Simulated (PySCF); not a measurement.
# C5H5S (SMILES CC(=S)c1c[cH+]1) (charge +1): what the fields show

The calculation's input:

```
{"job": {"kind": "nmr", "xc": "PBE0", "basis": "pcSseg-1"}, "charge": 1, "multiplicity": 1}
C     -1.899466     0.029363    -0.261645
C     -0.655925    -0.040592     0.479166
S     -0.235467    -0.180928     2.066565
C      0.713466    -0.017339     0.165765
C      1.933315    -0.652826    -0.255984
C      1.937712     0.673446    -0.141768
H     -1.942209    -0.771589    -1.005649
H     -2.755876    -0.038738     0.405402
H     -1.946968     0.963272    -0.829834
H      2.422779    -1.577245    -0.461125
H      2.434064     1.615846    -0.186857
```

Command:

```sh
OMP_NUM_THREADS=1 python probes_run.py task.json out
```

Geometry: GFN2-xTB.

Computed with PBE0/pcSseg-1, SCF density, gas phase, non-relativistic in PySCF 2.14.0.

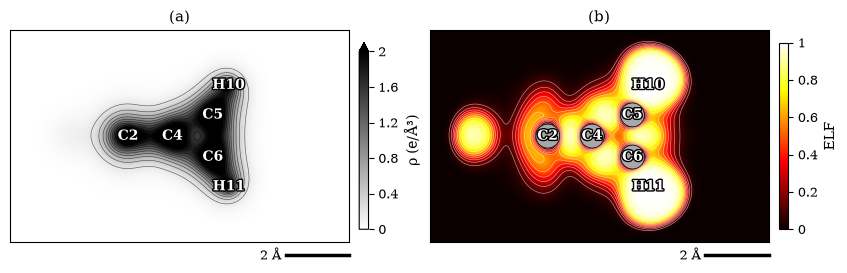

Figure 1. (a) total electron density; (b) electron localisation function on the plane of atoms C4, C6 and H11. Grey discs cover the atomic cores in the ELF map.

What does the map show?

Answer. The section cuts through C and H sites. C–C (1.33 Å): the density is about 2.2 e/Å³ at the midpoint; the ELF peaks at about 0.85 between the atoms (a multiple bond). C–H (1.07 Å): ρ is about 2.1 e/Å³ halfway; the ELF climbs to about 1 towards the hydrogen, as it does in any bond to H: a covalent bond by its length. C–C (1.40 Å): the density is about 2 e/Å³ at the midpoint; the ELF peaks at about 0.95 between the atoms (localised, covalent bonding). C–C (1.44 Å): the density is about 1.8 e/Å³ at the midpoint; the ELF peaks at about 0.80 between the atoms, as expected for a covalent bond.

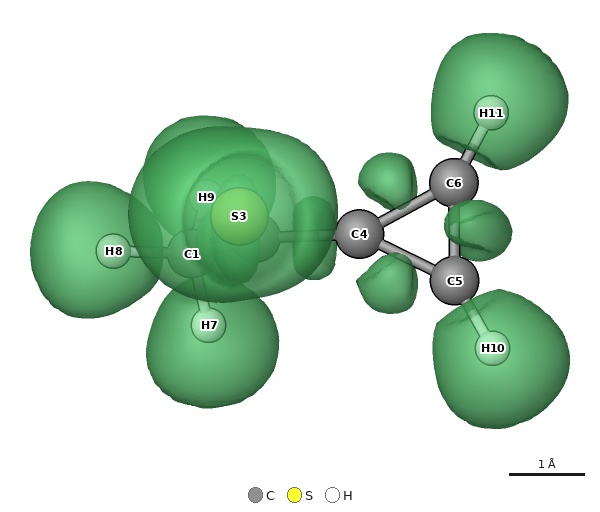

Figure 2. Isosurface of the ELF at 0.8 (green), seen at a tilt. Core shells and regions of very low density are left out.

Where are the electrons localised?

Answer. The surface consists of five regions between bonded C–C atoms (shared pairs), one region between bonded C–S atoms (shared pairs), five regions around hydrogen nuclei and one region wrapped around S (its lone pairs, merged into a ring or cap). Profiles from the grid: C–S (1.65 Å): the ELF peaks at about 0.90 between the atoms: localised, covalent bonding.

Run time: the PBE0/pcSseg-1 NMR shielding run behind this (11 atoms in its input) took 40 s of wall time on one thread of AMD EPYC, with a peak memory of 0.7 GiB. The host was shared with other jobs.
